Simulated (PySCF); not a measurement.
```xyz
14
charge -1, multiplicity 1
W     0.0015   -0.1514   -0.3435
P    -0.0119   -0.1245    2.3347
H     1.0310    0.8356    2.5689
H    -1.0279    0.8666    2.5587
C     0.0093   -0.1288   -2.3372
O     0.0115   -0.0977   -3.4996
C     2.0472   -0.1641   -0.2116
O     3.1955   -0.1681   -0.1012
C    -2.0444   -0.1434   -0.2305
O    -3.1938   -0.1379   -0.1323
C     0.0063    1.8897   -0.1419
O     0.0038    3.0305    0.0238
C    -0.0164   -2.1996   -0.2576
O    -0.0313   -3.3507   -0.1875
```

Work out the structure from the coordinates.

It has 14 atoms: 5 carbon, 2 hydrogen, 5 oxygen, 1 phosphorus and 1 tungsten (C5H2O5PW(-)). As SMILES it reads `[O+]#[C-]->[W-]([PH2])(<-[C-]#[O+])(<-[C-]#[O+])(<-[C-]#[O+])<-[C-]#[O+]`. The point group is Cs. Coordination: 1 W octahedral; 1 P trigonal pyramidal; 5 C linear.

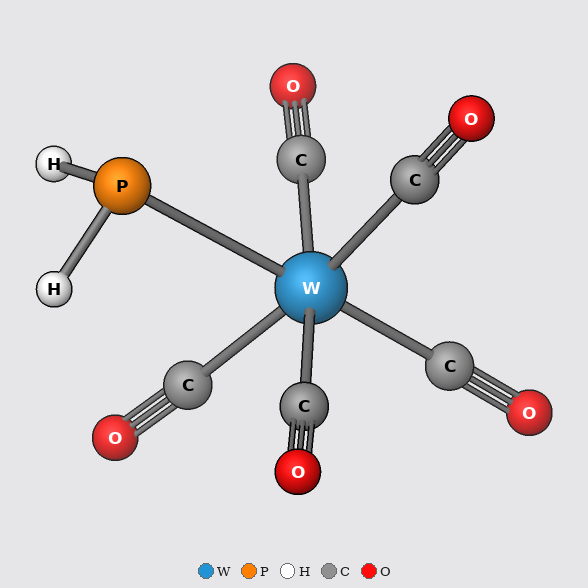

The picture comes from a calculation with PySCF.

Cost: the TDDFT PBE0/def2-SVPD run behind this (14 atoms in its input) took 79 s of wall time on one thread of AMD EPYC 9R45, with a peak memory of 1.5 GiB. The host was shared, so the time is rough.
